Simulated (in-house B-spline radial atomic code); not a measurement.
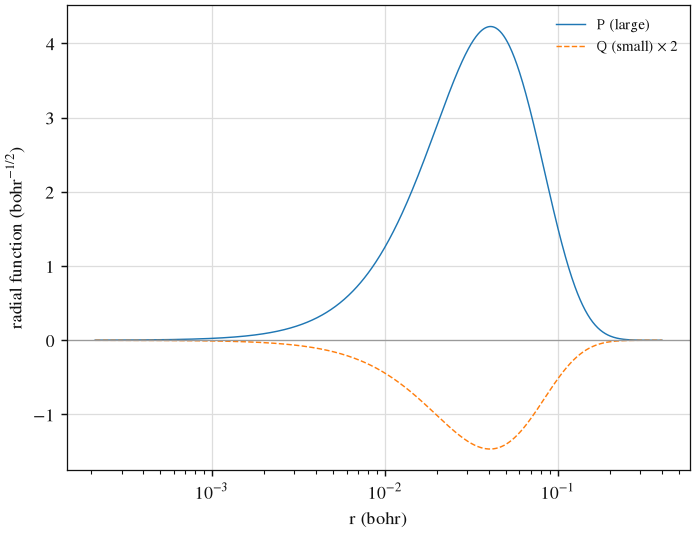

The americium ion Am⁸⁸⁺ in the configuration [He] 2s1 2p3 3d1 (open shells shared over both j by 2j + 1). Method: Dirac-Hartree-Fock, average of configuration, Fermi nucleus, basis-set limit; computed with an in-house B-spline radial code.

```
Z = 95
electrons = 7.0
configuration = [He] 2s1 2p3 3d1
hamiltonian = dirac
method = hf
spin_polarised = False
nucleus = fermi
rms_radius = 5.9048
mass_number = 243
atomic_mass = 243.061379889
speed_of_light = 137.035999084
```

The plot shows the large and small radial components of one occupied spinor.

Which spinor (n, l, j) is it?

It is 2p3/2. The spinor has κ = −2: the large component has l = 1 and 0 radial nodes, the small one has l = 2. The small component carries 2.9 % of the norm; ⟨r⟩ = 0.0519 bohr and the eigenvalue is −28.73 keV. The nodes of P give n − l − 1 and its extent picks the shell; Q has as many nodes as P for κ < 0 and one more for κ > 0.

Time and hardware: the calculation behind this needed 0.27 s of wall time on one thread (processor not recorded).
